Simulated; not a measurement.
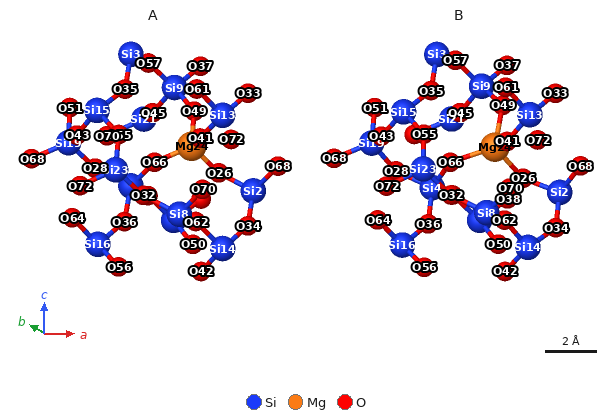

Two geometries of a defect cell of composition Si23MgO48, drawn at one scale. One is the start of a relaxation, the other its converged end. Style: ball-and-stick. Shown: the atoms within 5.0 Å of the atom that moves most (axes of the cell of the calculation, reduced to other axes (origin shifted)), slightly off an axis. Lengths and directions refer to the drawn axes.

Computed with DFT, PBEsol, PAW, plane waves. Settings: plane-wave cutoff 420 eV; k-point mesh 1 × 1 × 1; mesh shifted by (0.25, 0.25, 0.25); no spin polarisation; atoms relaxed in a fixed cell; force threshold 0.03 eV/Å; at most 80 steps.

### Which geometry has the lower energy?

Structure B is the relaxed one. The atoms of the start lie slightly off their symmetric places, so part of the fall in energy undoes that. The largest move is that of an O atom, 0.41 Å along [−3 −1 0]. Largest moves by element: O 0.41 Å, Si 0.21 Å, Mg 0.19 Å. The cell stays as it was. Among the contacts that change: Mg–O 1.624 → 1.905 Å, Mg–O 1.615 → 1.890 Å, Mg–O 1.645 → 1.890 Å, O–Si 1.544 → 1.621 Å. Bond angles that change, for instance: Si–O–Mg 145.6° → 131.4°, Si–O–Mg 143.4° → 131.5°, Si–O–Mg 144.4° → 133.1°. After 5 geometry steps the energy has fallen by 4.821 eV per cell of the calculation. The largest force component goes from 6.1 to 0.025 eV/Å.

Timing: the PBEsol relaxation behind this (72 atoms in its input) needed 5.2 s on one NVIDIA GB200 GPU, with 8 threads of Arm Neoverse V2. The command was `dft run in.yaml --threads 8 --pin off --max-ram 118750MiB --runs-dir r --events-out ev --progress --plain --backend cuda --devices 0, --max-vram 170GiB`. The host was shared with other jobs. The program was a development build.
